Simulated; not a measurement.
# Work function of C/Ni(111)

A slab of C/Ni(111) between vacuum on both sides (PBE, 6 × 6 k-points in the plane). The curve is the electrostatic potential energy of an electron, averaged over planes parallel to the surface; zero is the Fermi level.

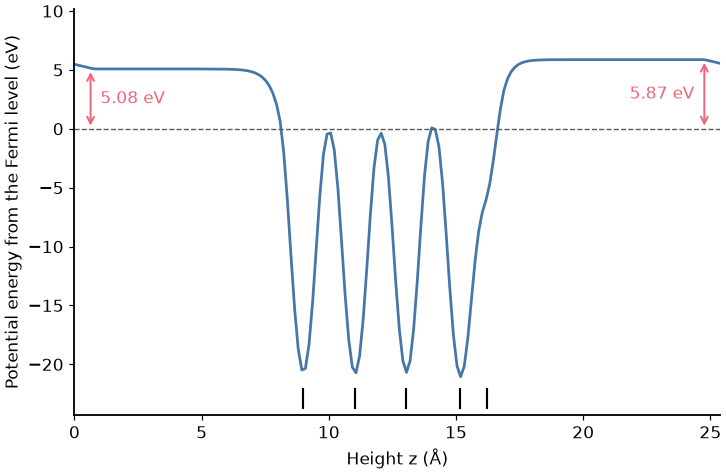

Away from the slab the potential is flat, and its height above the Fermi level is the work function: 5.87 eV on the upper face and 5.08 eV on the lower one. The difference of 0.79 eV is the step that the slab's dipole makes between its two sides. The kink at the cell's edge is the counter-step of the dipole correction. The ticks at the foot mark the five atomic layers, the adsorbate among them, 7.2 Å from the first to the last. There is one C atom to 10.7 Å² of surface. C sits on the upper face alone, in fcc hollows; whether it would rather sit elsewhere isn't told here. The lower face is bare. Near the atoms the curve depends on how their cores are smoothed; only its flat parts count here. With so few layers the work function can still change by about a tenth of an eV as the slab grows.

Unless a measurement is named, the values are calculated.

Cost of the run (relaxation of atoms and DOS, PBE, spin-polarised, Ni8C, 18 atoms, k-mesh 6×6×1, cutoff 420 eV): 17 min of wall time on 4 threads of Arm Neoverse V1, shared host.
